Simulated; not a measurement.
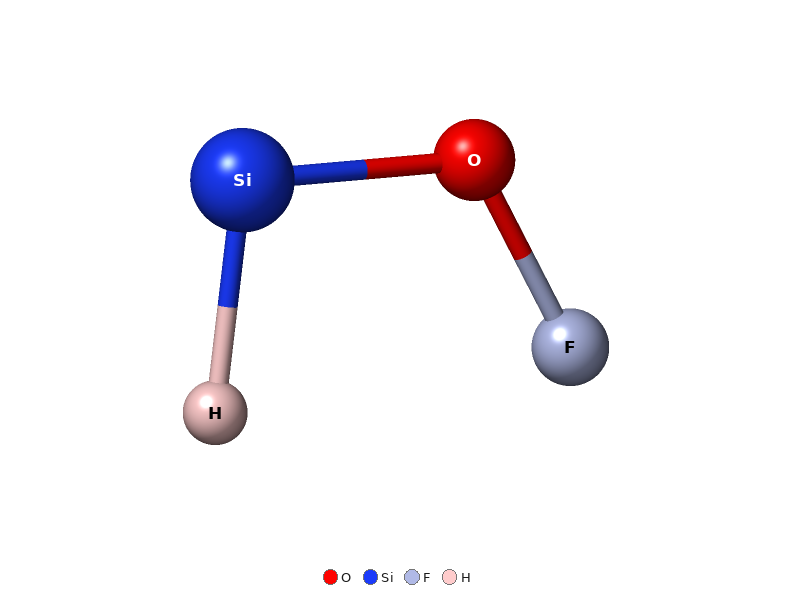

Computed geometry: PBE0-D4/def2-TZVP optimisation. No frequency run is at hand to confirm it as a minimum. Method: RKS PBE0-D4/def2-TZVPP.

Predict the main results.

The species is FHOSi.
- HOMO energy (Kohn–Sham orbital): −7.63 eV
- LUMO energy (Kohn–Sham orbital): −2.69 eV
- HOMO–LUMO gap: 4.94 eV

Time and hardware: the PBE0-D4/def2-TZVPP run behind this (4 atoms in its input) took 0.85 s (wall time) on 2 threads of Arm Neoverse V2. The host was shared, so the time is rough. The program was a development build.
